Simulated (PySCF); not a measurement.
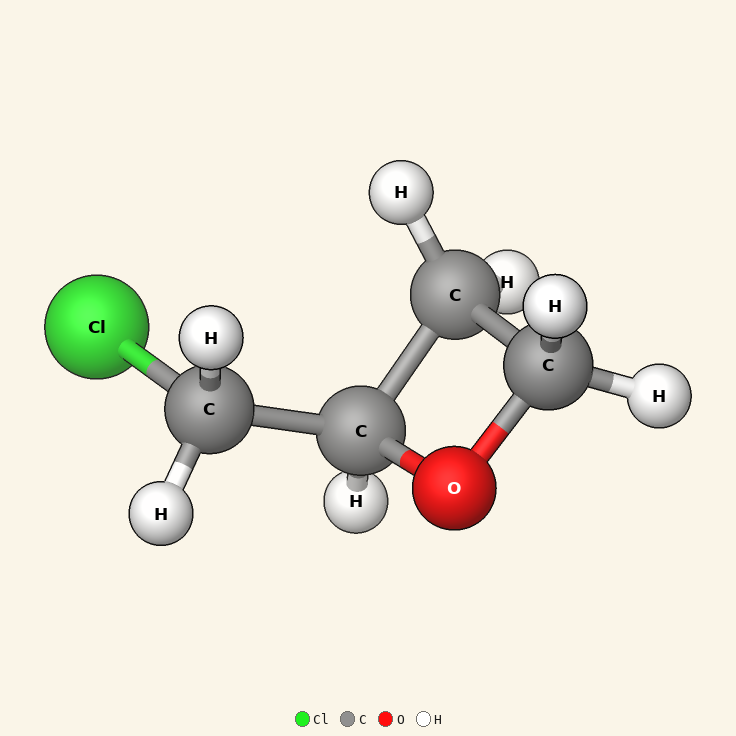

Computed geometry: PBE0-D3(BJ)/def2-SVP optimisation. No frequency run is at hand to confirm it as a minimum. Properties computed with PBE0-D3(BJ)/def2-SVP, gas phase (PySCF 2.14.0).

Q: What are the rotational constants?

A: 8.213, 1.544, 1.394 GHz.

Cost: the PBE0-D3(BJ)/def2-SVP geometry optimisation behind this (13 atoms in its input) took 18 s (wall time) on one thread (processor not recorded).
